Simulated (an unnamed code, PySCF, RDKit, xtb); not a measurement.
**Solving AlSiNH6Cl+, step by step**

Given the formula AlSiNH6Cl+ (charge +1) and nothing else, which arrangement of the atoms is the most stable in the gas at 298.15 K, and what are its properties?

The funnel: GFN2-xTB relaxations, single points with a density functional, relaxations at B3LYP-D3(BJ)/def2-SVP, harmonic vibrations, and a last energy at a higher level. All values are calculated.

7 further runs of the same task are left out: 7 set aside as unsound or not needed.

## Step 1: Possible bonding patterns

All bonding patterns within simple valence rules are listed by program: one Lewis structure each, at most two rings and one unusual centre or charged pair. O–O, O–halogen and N–halogen bonds and N–N–N chains are not drawn. That gives 12 candidates.

```
label                      SMILES     spin
 c227       [AlH3-][NH2+][SiH+]Cl  singlet
 c245         [NH3+][AlH][SiH2]Cl  singlet
 c257      [NH3+][Al]([SiH3])[Cl]  singlet
 c268      [NH3+][Si@H]([AlH2])Cl  singlet
 c401       [NH3+][AlH2-][SiH+]Cl  singlet
 c424       [NH3+][SiH2][AlH][Cl]  singlet
 c496      [NH3+][Si+]([AlH3-])Cl  singlet
 c568       [SiH3][NH2+][AlH][Cl]  singlet
 c587  [NH3+][Al@H-]([SiH2+])[Cl]  singlet
 c785        [AlH2][NH2+][SiH2]Cl  singlet
 c880     [NH3+][SiH+][AlH2-][Cl]  singlet
 c895    [SiH2+][NH2+][AlH2-][Cl]  singlet
```

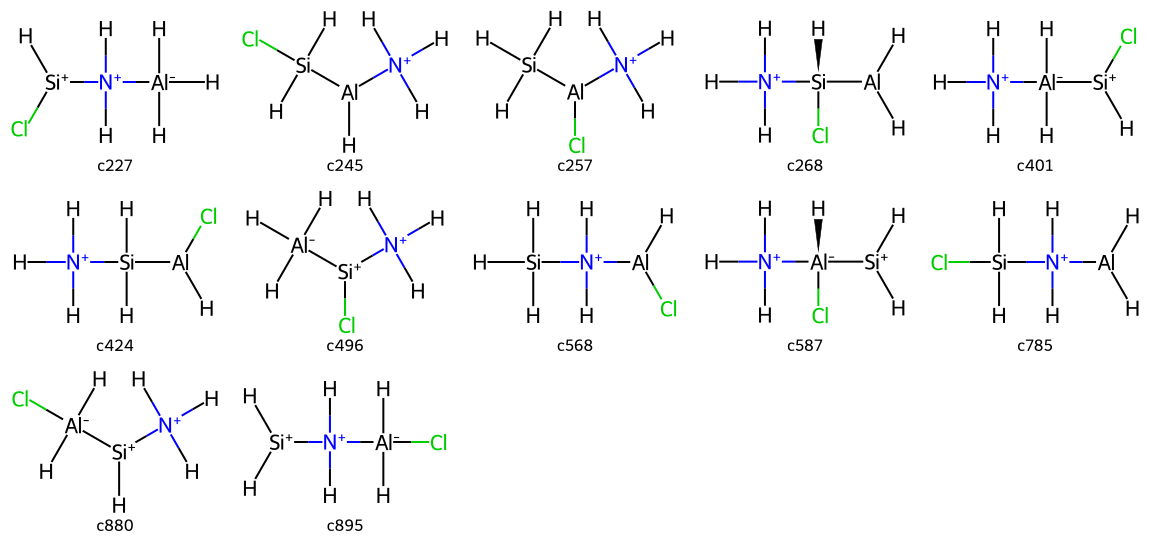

Structural formulas of the candidates.

Candidates are built by distance geometry, with a force field where one applies, in up to four conformers (letters a to d). 9 starts with atoms placed at random are added, to find patterns that the rules miss.

## Step 2: Cheap relaxation of all starts

All 36 starts are relaxed the same way. One of them, c401c (enumerated, embedded by distance geometry and UFF), in full:

start.xyz reads:

```xyz
10
c401c
Al     1.706874    -0.382954    -1.060146
Cl     2.748819    -2.177717    -4.230925
N      0.155487    -0.428134     0.137912
Si     1.472423    -2.181846    -2.603746
H      0.264687     0.369825     0.821563
H      0.087044    -1.322114     0.635023
H     -0.689321    -0.261253    -0.416326
H      3.033406    -0.651659    -0.167366
H      1.819001     0.988799    -1.783668
H      1.056020    -3.482581    -2.039778
```

Launch:

```sh
$ xtb start.xyz --gfn 2 --opt --chrg 1
```

The log of the run (excerpt; [...] marks lines left out):

```text
* xtb version 6.7.1
[...]
          :  # basis functions                  40          :
[...]
          :  # electrons                        24          :
[...]
          :  Hamiltonian                  GFN2-xTB          :
[...]
          :  net charge                          1          :
          :  unpaired electrons                  0          :
[...]
   *** convergence criteria satisfied after 16 iterations ***
[...]
   *** GEOMETRY OPTIMIZATION CONVERGED AFTER 30 ITERATIONS ***
[...]
   *** convergence criteria satisfied after 3 iterations ***
[...]
         ::                     SUMMARY                     ::
         :::::::::::::::::::::::::::::::::::::::::::::::::::::
         :: total energy             -12.982540178472 Eh    ::
         :: gradient norm              0.000280728619 Eh/a0 ::
         :: HOMO-LUMO gap              1.605254980391 eV    ::
         ::.................................................::
         :: SCC energy               -13.065068273249 Eh    ::
         :: -> isotropic ES            0.133300172155 Eh    ::
         :: -> anisotropic ES         -0.008661966368 Eh    ::
         :: -> anisotropic XC         -0.014280024343 Eh    ::
         :: -> dispersion             -0.006232273252 Eh    ::
         :: repulsion energy           0.082528094777 Eh    ::
         :: add. restraining           0.000000000000 Eh    ::
         :: total charge               1.000000000000 e     ::
         :::::::::::::::::::::::::::::::::::::::::::::::::::::
[...]
        12        2.0000           -0.5383331             -14.6488 (HOMO)
        13                         -0.4793411             -13.0435 (LUMO)
[...]
          | TOTAL ENERGY              -12.982540178472 Eh   |
          | GRADIENT NORM               0.000280728619 Eh/α |
          | HOMO-LUMO GAP               1.605254980391 eV   |
           -------------------------------------------------
[...]
```

## Step 3: Distinct minima at GFN2-xTB

36 of the 36 relaxations converged; 9 ended on a minimum already found. 27 distinct structures remain, the lowest 22 here:

```
label   start                     SMILES after     spin  energy (kcal/mol)           note
c895c   drawn            [SiH3][NH2+][AlH][Cl]  singlet                0.0  bonds changed
c568d   drawn            [SiH3][NH2+][AlH][Cl]  singlet                0.7               
c895a   drawn            [SiH3][NH2+][AlH][Cl]  singlet                0.7  bonds changed
c568c   drawn            [SiH3][NH2+][AlH][Cl]  singlet                1.0               
c785d   drawn        [NH2]1[AlH2][Cl][SiH2]1 ‡  singlet               10.4  bonds changed
c245a   drawn         [NH3][AlH]([SiH2])[Cl] ‡  singlet               17.4  bonds changed
c587a   drawn         [NH3][AlH]([SiH2])[Cl] ‡  singlet               17.5               
c257a   drawn           [NH3+][Al]([SiH3])[Cl]  singlet               20.1               
c424d   drawn            [NH3+][SiH2][AlH][Cl]  singlet               22.6               
c424a   drawn            [NH3+][SiH2][AlH][Cl]  singlet               23.4               
 c044  random          [SiH2][NH][AlH2][ClH] ‡  singlet               23.6               
 c841  random         [NH3][AlH2]1[SiH][Cl]1 ‡  singlet               25.5               
c227a   drawn             [AlH2][NH2+][SiH2]Cl  singlet               25.9  bonds changed
c785c   drawn             [AlH2][NH2+][SiH2]Cl  singlet               26.5               
c401c   drawn         [NH3][AlH2]1[SiH][Cl]1 ‡  singlet               28.5  bonds changed
 c482  random  [H][H][AlH]1([Cl])[NH2][SiH]1 ‡  singlet               31.1               
c268a   drawn         [NH3][SiH]1[AlH2][Cl]1 ‡  singlet               34.4  bonds changed
c401b   drawn           [NH3][AlH2][SiH][Cl] ‡  singlet               35.7               
c880b   drawn           [NH3][SiH][AlH2][Cl] ‡  singlet               36.0               
c880a   drawn           [NH3][SiH][AlH2][Cl] ‡  singlet               36.9               
c245b   drawn              [NH3+][AlH][SiH2]Cl  singlet               47.8               
 c001  random    [H][H][AlH]([ClH])[N][SiH2] ‡  singlet               51.8
```

‡ marks the bonded skeleton alone, with all bonds drawn single: no Lewis structure was assigned that passes a check against the bond lengths.

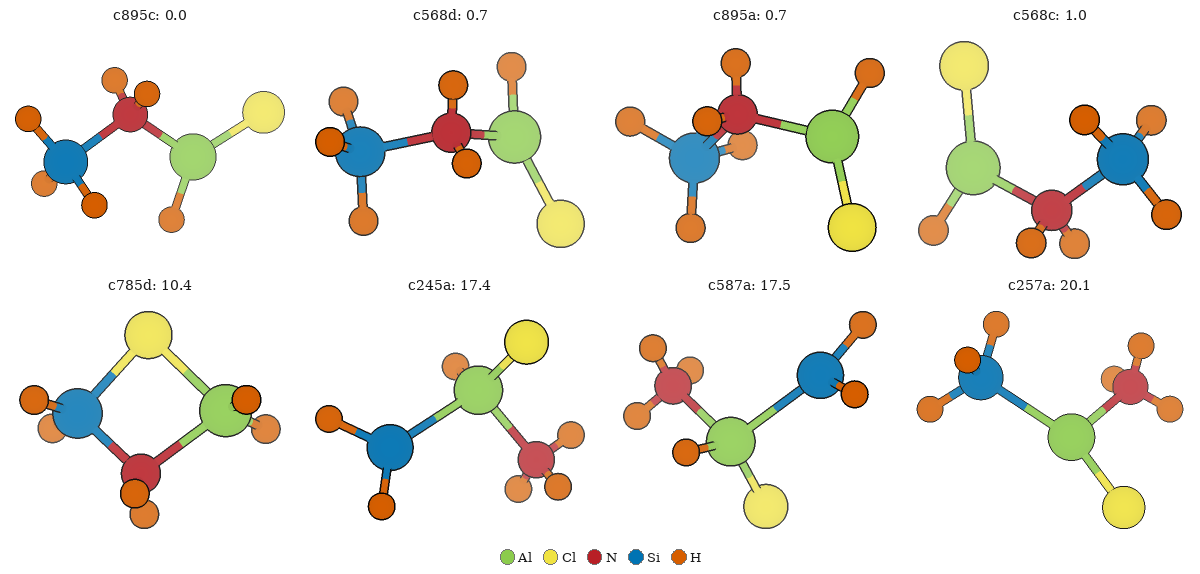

The 8 lowest minima that did not fall apart, with their GFN2-xTB energies in kcal/mol.

## Step 4: Second filter: single points

A choice of the minima (the low ones first, few conformers of a pattern, up to a cap) and the lowest that fell apart get a single point at r2SCAN-D4/def2-SVP on the tight-binding geometry, and one at HF/STO-3G for comparison. The lowest singlets are also tried as triplets at the same geometry (label ending in t). Within 30 kcal/mol but not screened, among others: c895a, c568c. The first, c895c:

input.yaml reads:

```yaml
crystal:
  periodic: [false, false, false]
  atoms:
    - symbol: Al
      position_ang: [-0.141988, 0.039538, 1.035340]
    - symbol: Cl
      position_ang: [1.780780, 0.045710, 1.553628]
    - symbol: "N"
      position_ang: [-0.619967, 0.316431, -0.853158]
    - symbol: Si
      position_ang: [-2.477423, 0.292098, -1.211913]
    - symbol: H
      position_ang: [-2.845958, -1.053964, -0.779431]
    - symbol: H
      position_ang: [-2.501598, 0.527366, -2.653470]
    - symbol: H
      position_ang: [-0.164901, -0.384582, -1.446032]
    - symbol: H
      position_ang: [-0.234330, 1.202128, -1.195228]
    - symbol: H
      position_ang: [-2.956528, 1.393218, -0.378885]
    - symbol: H
      position_ang: [-1.465177, -0.132423, 1.734955]
basis:
  gaussian: {orbitals: def2-SVP}
total_charge: 1
hamiltonian: {xc: r2scan, dispersion: d4}
scf: {lower_state_search: "off"}
output: {orbitals: {seedname: orbitals}}
```

Launch:

```sh
$ dft run input.yaml --threads 2 --pin off --max-ram 4350MiB --events-out events.jsonl --progress --plain --runs-dir runs
```

The log of the run (excerpt; [...] marks lines left out):

```text
Warning: RAYON_NUM_THREADS=2 ignored (pool sized by the plan → 2); use --threads N
Functional definition: r2SCAN
  name "r2SCAN"
[...]
1104 factors; their error is unknown
[...]
mean field -28568.14629118 eV, -1049.8600120158 hartree, gradient 2.9e-6 eV, S^2 0.000000; 0 other end points of the search recorded, 0 dependent functions left out
reference -28568.14630293 eV, -1049.8600124475 hartree; 28, 28 occupied and 70, 70 virtual orbitals, 1104 factors
Total energy: -28568.19336650 eV, -1049.8617420018 hartree
Checks for a lower state left out: stability, starts, cluster_reference, orbital_swaps, neighbouring_geometries, increment
```

Run time: 0.92 s. Hardware: 2 threads of Intel Xeon 6975P-C (Granite Rapids), shared host.

Relative energies in kcal/mol, each column from its lowest structure that stays in one piece:

```
 label                     SMILES     spin  GFN2-xTB  HF/STO-3G  r2SCAN-D4/def2-SVP
 c568d      [SiH3][NH2+][AlH][Cl]  singlet       0.7        0.0                 0.0
 c895c      [SiH3][NH2+][AlH][Cl]  singlet       0.0        0.7                 0.1
 c257a     [NH3+][Al]([SiH3])[Cl]  singlet      20.1       16.3                 0.6
 c785d  [NH2]1[AlH2][Cl][SiH2]1 ‡  singlet      10.4       14.3                11.7
 c424a      [NH3+][SiH2][AlH][Cl]  singlet      23.4       27.6                13.9
 c424d      [NH3+][SiH2][AlH][Cl]  singlet      22.6       34.3                16.6
 c785c       [AlH2][NH2+][SiH2]Cl  singlet      26.5       29.5                18.7
 c227a       [AlH2][NH2+][SiH2]Cl  singlet      25.9       30.3                18.8
 c245a   [NH3][AlH]([SiH2])[Cl] ‡  singlet      17.4       40.5                32.0
 c587a   [NH3][AlH]([SiH2])[Cl] ‡  singlet      17.5       41.0                32.1
  c841   [NH3][AlH2]1[SiH][Cl]1 ‡  singlet      25.5       69.3                53.4
 c401c   [NH3][AlH2]1[SiH][Cl]1 ‡  singlet      28.5       88.0                62.5
  c044    [SiH2][NH][AlH2][ClH] ‡  singlet      23.6      118.2                77.2
c257at     [NH3+][Al]([SiH3])[Cl]  triplet         –          –               100.1
  c602    [AlH].[NH3][SiH][ClH] ‡  singlet     145.5      161.7               101.8
c568dt      [SiH3][NH2+][AlH][Cl]  triplet         –          –               136.0
```

‡ marks the bonded skeleton alone, with all bonds drawn single: no Lewis structure was assigned that passes a check against the bond lengths.

Measured from c568d, GFN2-xTB misplaces c044 by 54 kcal/mol against r2SCAN-D4/def2-SVP, so minima dropped on its energies alone could hide the lowest isomer.

## Step 5: A second chance for lost patterns

Some ordinary bonding patterns rearranged or fell apart under GFN2-xTB. Their starts are relaxed at r2SCAN-D4/def2-SVP instead (label ending in r). The first, c268ar:

input.yaml reads:

```yaml
crystal:
  periodic: [false, false, false]
  atoms:
    - {symbol: Al, position_ang: [1.542377, 2.080517, -0.786860]}
    - {symbol: Cl, position_ang: [1.559071, -1.542249, -1.243734]}
    - {symbol: "N", position_ang: [-0.645510, -0.163300, 0.553094]}
    - {symbol: Si, position_ang: [1.093954, -0.047678, 0.146724]}
    - {symbol: H, position_ang: [-0.876162, 0.592737, 1.278402]}
    - {symbol: H, position_ang: [-0.854609, -1.074947, 0.926878]}
    - {symbol: H, position_ang: [-1.240124, 0.003366, -0.300078]}
    - {symbol: H, position_ang: [1.869380, -0.236669, 1.377827]}
    - {symbol: H, position_ang: [2.115916, 2.171158, -2.301056]}
    - {symbol: H, position_ang: [1.228792, 3.431635, 0.052503]}
basis:
  gaussian:
    orbitals: def2-SVP
total_charge: 1
hamiltonian:
  xc: r2scan
  dispersion: d4
scf:
  lower_state_search: "off"
relax:
  f_tol: 0.01
output: {orbitals: {seedname: orbitals}}
```

Launch:

```sh
$ dft run input.yaml --threads 2 --pin off --max-ram 4350MiB --events-out events.jsonl --progress --plain --runs-dir runs
```

The log of the run (excerpt; [...] marks lines left out):

```text
Warning: RAYON_NUM_THREADS=2 ignored (pool sized by the plan → 2); use --threads N
[...]
Functional definition: r2SCAN
  name "r2SCAN"
[...]
1104 factors; their error is unknown
[...]
mean field -28566.22202058 eV, -1049.7892963755 hartree, gradient 3.2e-6 eV, S^2 0.000000; 0 other end points of the search recorded, 0 dependent functions left out
[...]
reference -28566.22203276 eV, -1049.7892968233 hartree; 28, 28 occupied and 70, 70 virtual orbitals, 1104 factors
[...]
Atom 6 at    -1.311745     0.194131     0.106339 Å, force    -0.001008    -0.000417     0.000184 eV/Å
Atom 7 at     1.925414    -0.608272     1.169678 Å, force    -0.000882     0.001040    -0.001501 eV/Å
Atom 8 at     3.073321     2.448486    -1.560700 Å, force     0.000100    -0.000094     0.000000 eV/Å
Atom 9 at     0.360783     3.189031    -0.936019 Å, force    -0.000251     0.000225    -0.000186 eV/Å
Dipole moment:    -0.822053     0.395127     0.963677 e Å
Checks for a lower state left out: stability, starts, cluster_reference, orbital_swaps, neighbouring_geometries, increment
```

Run time: 20 s. Hardware: 2 threads of Intel Xeon 6975P-C (Granite Rapids), shared host.

Energies at r2SCAN-D4/def2-SVP after that relaxation, from the lowest structure of the screen (which was not relaxed at this level):

```
 label                  SMILES     spin  energy (kcal/mol)
c268ar  [NH3+][Si@H]([AlH2])Cl  singlet               29.0
```

## Step 6: Third filter: density-functional geometries

6 candidates are relaxed at B3LYP-D3(BJ)/def2-SVP (chosen among the lowest in one piece). The first, c568d:

input.yaml reads:

```yaml
crystal:
  periodic: [false, false, false]
  atoms:
    - {symbol: Al, position_ang: [0.023485, 0.933114, -2.118034]}
    - {symbol: Cl, position_ang: [-0.075186, 0.462264, -4.047065]}
    - {symbol: "N", position_ang: [1.737078, 0.647070, -1.196750]}
    - {symbol: Si, position_ang: [2.022926, -1.006796, -0.342127]}
    - {symbol: H, position_ang: [1.934922, -1.938629, -1.461330]}
    - {symbol: H, position_ang: [3.349233, -0.826846, 0.237078]}
    - {symbol: H, position_ang: [0.913224, -1.047486, 0.604291]}
    - {symbol: H, position_ang: [1.837980, 1.373859, -0.480695]}
    - {symbol: H, position_ang: [2.521622, 0.801585, -1.837511]}
    - {symbol: H, position_ang: [-0.854738, 1.488281, -1.026914]}
basis:
  gaussian:
    orbitals: def2-SVP
total_charge: 1
hamiltonian:
  xc: {name: B3LYP}
  dispersion: d3bj
scf:
  lower_state_search: off
relax:
  f_tol: 0.003
```

Launch:

```sh
$ dft run input.yaml --threads 2 --pin off --max-ram 4350MiB --events-out events.jsonl --progress --plain --runs-dir runs
```

The log of the run (excerpt; [...] marks lines left out):

```text
Warning: RAYON_NUM_THREADS=2 ignored (pool sized by the plan → 2); use --threads N
[...]
Functional definition: B3LYP
  name "B3LYP"
[...]
994 factors; integrals over basis functions are off by at most 5.0e-4 eV
[...]
mean field -28572.89683832 eV, -1050.0345914031 hartree, gradient 4.2e-6 eV, S^2 0.000000; 0 other end points of the search recorded, 0 dependent functions left out
[...]
Atom 6 at     0.798870    -1.418044     0.109261 Å, force    -0.000029     0.000159     0.000055 eV/Å
Atom 7 at     1.860151     1.381673    -0.309815 Å, force    -0.000084    -0.000069    -0.000224 eV/Å
Atom 8 at     2.490825     1.002774    -1.763225 Å, force    -0.000277    -0.000142     0.000322 eV/Å
Atom 9 at    -0.819141     2.238117    -1.359965 Å, force     0.000016     0.000903    -0.000089 eV/Å
Dipole moment:     0.639572     0.578973     0.657301 e Å
Checks for a lower state left out: stability, starts, cluster_reference, orbital_swaps, neighbouring_geometries, increment
```

It took 37 s on 2 threads of Intel Xeon 6975P-C (Granite Rapids), shared host.

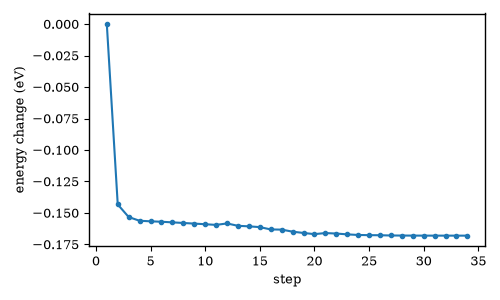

Energy along the run, all evaluated steps.

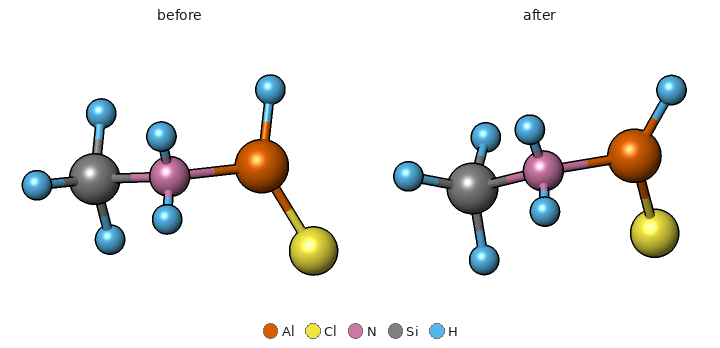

Before and after, at one scale.

After the run. Bond lengths: Al1–Cl2 2.063 Å, Al1–N3 1.957 Å, N3–Si4 1.896 Å, Si4–H5 1.475 Å, Si4–H6 1.478 Å, Si4–H7 1.480 Å, N3–H8 1.030 Å, N3–H9 1.031 Å, Al1–H10 1.551 Å. Some angles: Cl2–Al1–N3 108.5°, Al1–N3–Si4 115.9°, Cl2–Al1–H10 136.0°, N3–Al1–H10 115.5°, Al1–N3–H8 109.6°, Al1–N3–H9 109.7°, Si4–N3–H8 109.2°, Si4–N3–H9 107.5°, N3–Si4–H5 104.0°, N3–Si4–H6 104.8°.

(Part 1 of 3 ends here.)
